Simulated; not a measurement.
**Hf2Pd2Se2Br2O3: density, localisation and related maps**

```
Hf Pd Se Br O
1.0
     5.75899    0.00000    0.00000
    -2.87949    4.98743    0.00000
     0.00000    0.00000    8.52547
Hf Pd Se Br O
2 2 2 2 3
Direct
  0.33333 0.66667 0.54201
  0.66667 0.33333 0.54201
  0.33333 0.66667 0.12880
  0.66667 0.33333 0.12880
  0.33333 0.66667 0.85572
  0.66667 0.33333 0.85572
  0.00000 0.00000 0.13894
  0.00000 0.00000 0.65384
  0.50000 0.00000 0.42963
  0.00000 0.50000 0.42963
  0.50000 0.50000 0.42963
```

Space group P6mm; a generated structure, not necessarily the stable one; spin-polarised.

Theory: DFT PBE, scalar-relativistic, plane waves, PAW.

Core electrons are frozen (PAW), and the valence fields are smoothed inside the atomic spheres.

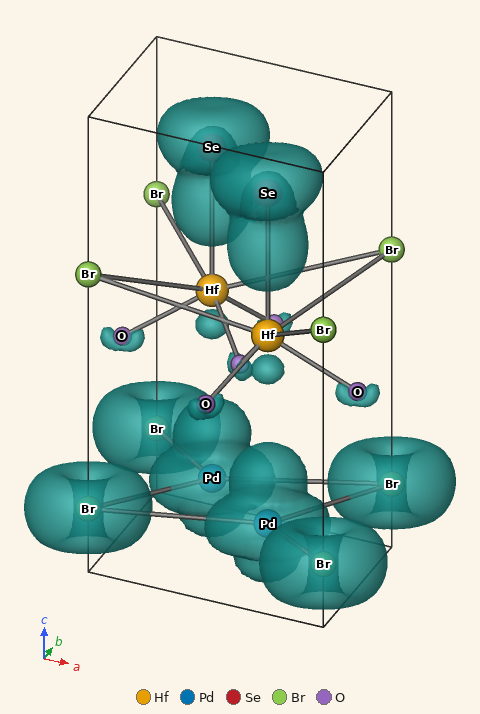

Figure 1. Isosurfaces of the spin density at +0.015 (teal) and −0.015 e/Å³ (pink), seen slightly off an axis. Sticks mark near contacts.

### Where is the spin, and how is it ordered?

The spin density sits on Pd: +0.4 μB (×2) in one cell of 11 atoms, with smaller moments on Se (up to +0.09 μB) and Br (up to +0.18 μB): parallel moments (a ferromagnetic arrangement) in this solution. The cell of the calculation (11 atoms) carries 1.6 μB of net spin moment.

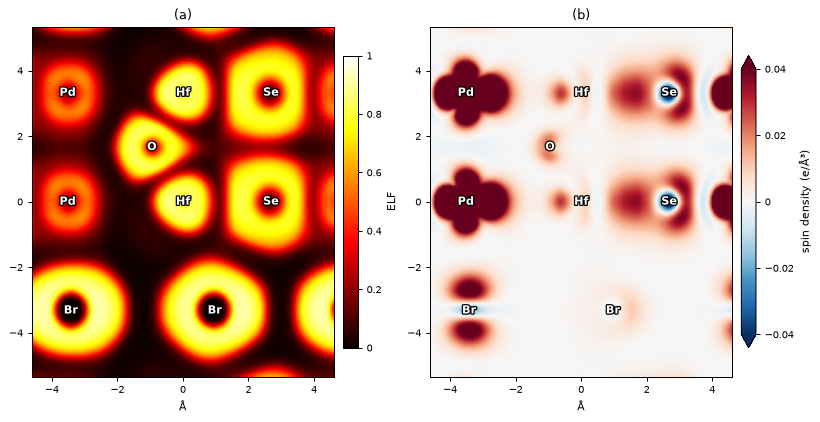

Figure 2. (a) electron localisation function; (b) spin density on the (110) plane of the conventional cell.

### What does the map show?

The plane passes through Hf, Pd, Se, Br and O nuclei. Hf–O (1.92 Å): the ELF peaks at about 0.80 in the valence shell of O, 0.6 Å from its nucleus, and drops to about 0.25 between the two atoms (no localised pair shows between them). Hf–Se (2.67 Å): the ELF is about 0.40 at the midpoint. Pd–Br (3.33 Å): the ELF is about 0.10 at the midpoint. Hf–Br (3.46 Å): the ELF is about 0.15 at the midpoint and 0.05 at its lowest between the atoms: no shared electron pair shows on this line. The features right at Hf and Pd lie inside the PAW spheres, where the map follows smoothed inner orbitals and isn't to be read closely.

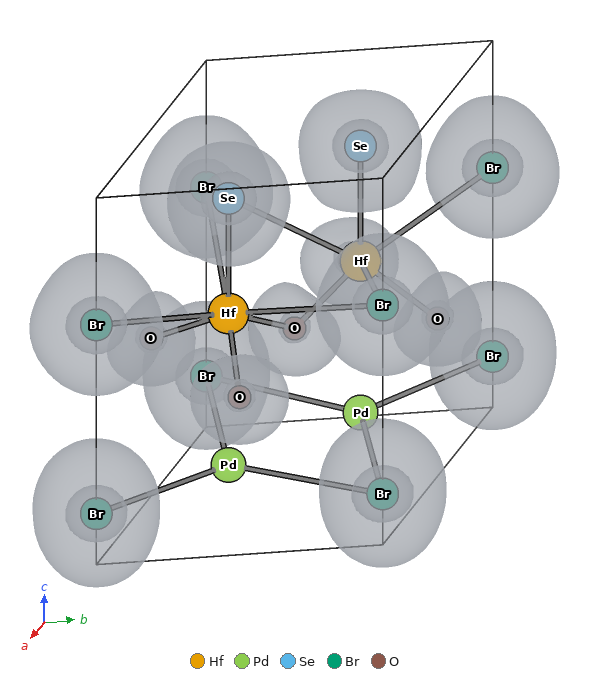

Figure 3. Isosurface of the electron localisation function at 0.65 (grey), seen at an oblique angle. Core shells and regions of very low density are left out. Sticks mark near contacts.

### Where are the electrons localised?

The ELF exceeds this value in two regions wrapped around Br (the valence shell of each), three regions wrapped around O (the valence shell of each) and two regions wrapped around Se (the valence shell of each), counted in one cell of 11 atoms. Any copies at cell faces, edges or corners count once. Along the contacts the grid gives the following. Pd–Se (2.33 Å): the ELF is about 0.35 at the midpoint.

### Does the calculation give a band gap?

It is metallic or semimetallic at this level of theory: no gap opens; semilocal functionals without U, or without the true magnetic order, often close the gap of such compounds.

Timing: the PBE single point behind this (11 atoms in its input) took 8.4 min of wall time on one thread of Arm Neoverse V1, with a peak memory of 1.1 GiB. Launch command: `dft run input.yaml --threads 1 --pin off --max-ram 2560MiB --backend cpu --events-out ev --progress --plain --runs-dir out`. The host was shared, so the time is rough. The program was a development build.
